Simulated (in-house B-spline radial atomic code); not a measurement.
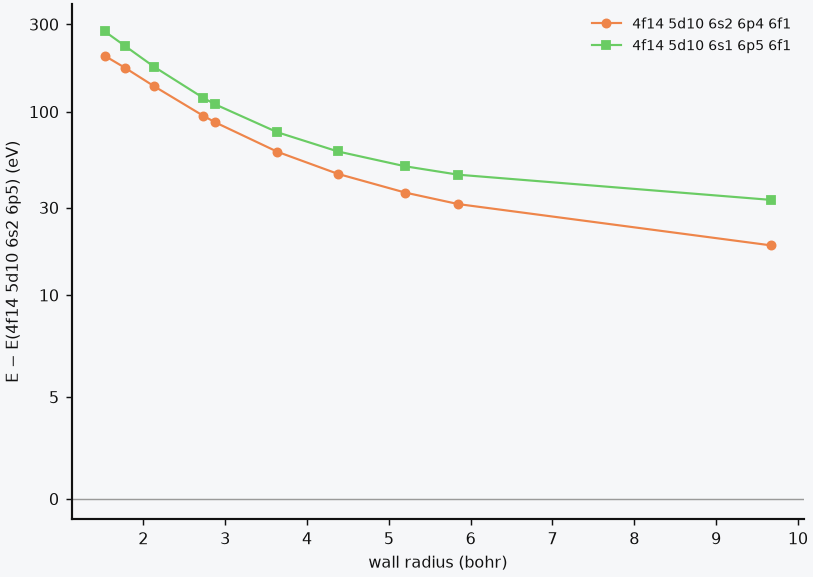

System: a free At atom, configuration [Xe] 4f14 5d10 6s2 6p5 (open shells shared over both j by 2j + 1). It is put inside a hard spherical wall of varying radius. Level of theory: Dirac-Hartree-Fock, average of configuration, Fermi nucleus, hard spherical wall, basis-set limit. Computed with an in-house B-spline radial code. The plot shows the energy of other fillings against the starting one at the same radius, on a scale that is linear within ±10 eV and logarithmic beyond.

Which of the fillings is lower at each radius?

Answer. Against 4f14 5d10 6s2 6p5: 4f14 5d10 6s2 6p4 6f1 lies 18.7 eV above it at 9.67 bohr and never crosses it, ending at 201.9 eV at 1.53 bohr; 4f14 5d10 6s1 6p5 6f1 lies 33.1 eV above it at 9.67 bohr and never crosses it, ending at 274.4 eV at 1.53 bohr. At the tightest wall the lowest of the fillings run is 4f14 5d10 6s2 6p5; others weren't tried.

Cost: 30 timed runs behind this took 0.99 to 1.8 s of wall time each (median 1.2 s), on one thread (processor not recorded).
